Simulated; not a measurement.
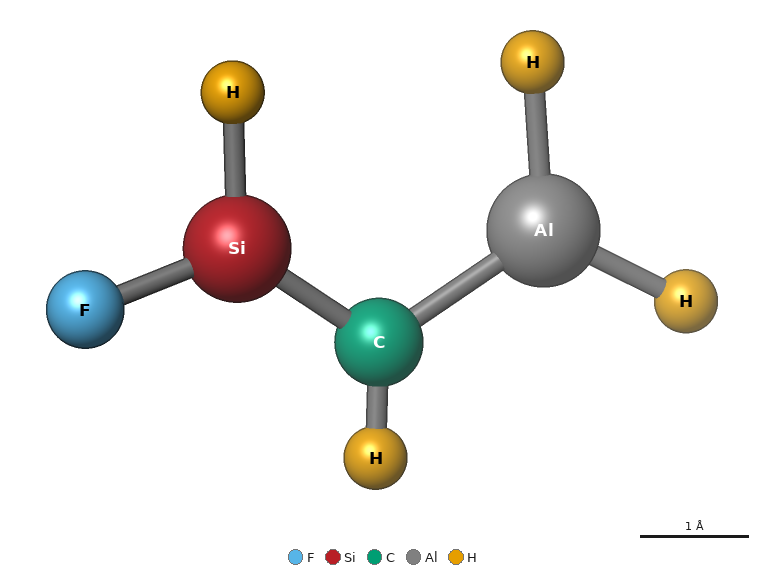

Distant atoms are faded towards the background colour. Computed geometry: PBE0-D4/def2-TZVP optimisation. No frequency run is at hand to confirm it as a minimum. Masses are those of the most abundant isotopes; constants are for the rigid equilibrium geometry.

### Classify the rotor and give the rotational constants (GHz).

An asymmetric top (Cs): A = 25.7, B = 1.82, C = 1.70 GHz. Ray's parameter κ is −0.99, close to the prolate limit.

Run time: the PBE0-D4/def2-TZVP run behind this (8 atoms in its input) took 12 s of wall time on 2 threads of AMD EPYC 9R45. The host was shared with other jobs. The program was a development build.
